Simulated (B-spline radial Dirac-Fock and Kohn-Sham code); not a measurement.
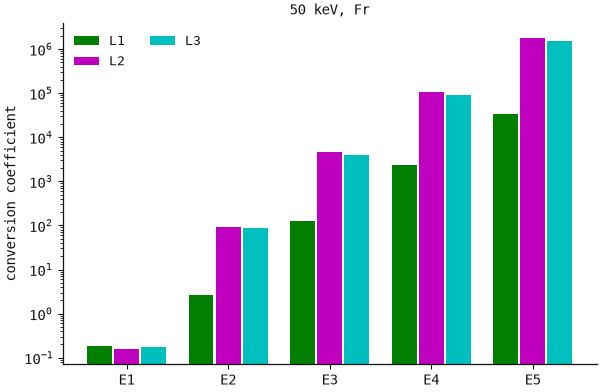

Internal conversion coefficients by shell for electric multipoles at a transition energy of 50 keV (K and L shells). The figure is for francium (Z = 87). Computed with a B-spline radial atomic code: a Dirac–Hartree–Slater potential of the neutral atom, no hole, surface-current nucleus.

### How does the sum of the shells shown change with multipole order?

From 0.524 for E1 to 3.31 × 10⁶ for E5.

### What are the L1 : L2 : L3 ratios for E1?

1.04 : 0.898 : 1.

### Which of the shells shown converts most for E1?

L1, with α = 0.186 out of 0.524 for those shown.
